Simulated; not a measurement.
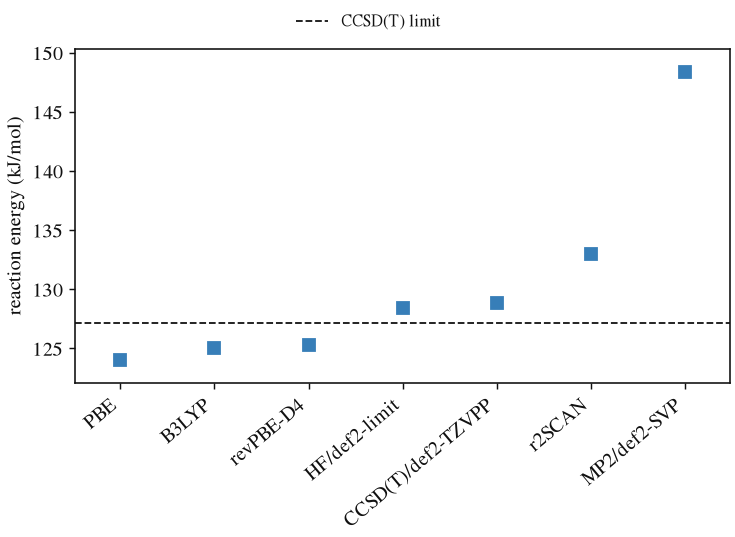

Electronic reaction energy of CH₅BS (CBS) + CH₅BO₂S₂ (CSSB(O)O) → B₂H₄SO₂ (OB(O)BS) + C₂H₆S₂ (CSSC) (SMILES in brackets) at several levels (functionals in def2-TZVPP unless a basis is named), isolated molecules at PBE0-D4 triple-zeta geometries, minima by their frequencies, no zero-point or thermal terms. The line is frozen-core CCSD(T) at the basis limit (MP2 extrapolated from triple and quadruple zeta, plus CCSD(T) less MP2 in a smaller set). No dispersion term is added to PBE, B3LYP and r2SCAN. The distance of CCSD(T)/def2-TZVPP and MP2/def2-SVP to the limit includes basis error.

> What do zero-point energy and temperature add?

Zero-point change 1.4 kJ/mol; at 298.15 K and 1 bar the CCSD(T) limit plus thermal terms gives an enthalpy of reaction of 128.9 and a free energy of 126.7 kJ/mol (harmonic PBE0-D4 modes, ideal gas).

> Give the values.

```
             level  kJ/mol  less CCSD(T) limit
               PBE   124.0                −3.2
             B3LYP   125.0                −2.2
         revPBE-D4   125.3                −1.9
     HF/def2-limit   128.4                 1.2
CCSD(T)/def2-TZVPP   128.8                 1.6
            r2SCAN   133.0                 5.8
      MP2/def2-SVP   148.4                21.2
     CCSD(T) limit   127.2                 0.0
```

Known limits of this run: one conformer of each flexible molecule.
